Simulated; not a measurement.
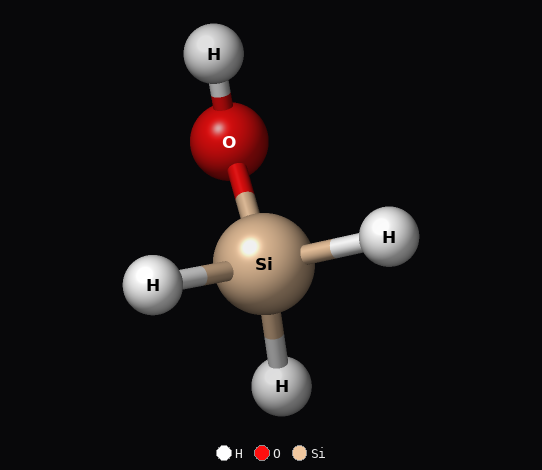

Simulated data, not a measurement (program: the program).

Every bond is drawn as one stick, whatever its order.

Question: Which formula does it have?

Answer: H₄OSi, 6 atoms: 4 hydrogen, 1 oxygen and 1 silicon.

Question: How many atoms are distinct by symmetry?

Answer: 5: 1 H, 1 O, 1 Si, 2 H, 1 H.

Question: Which point group does it belong to?

Answer: Cs.

Cost: the PBE0-D4/def2-TZVP relaxation behind this (6 atoms in its input) needed 21 s on 4 threads of AMD EPYC. The host was shared, and the program was a development build.
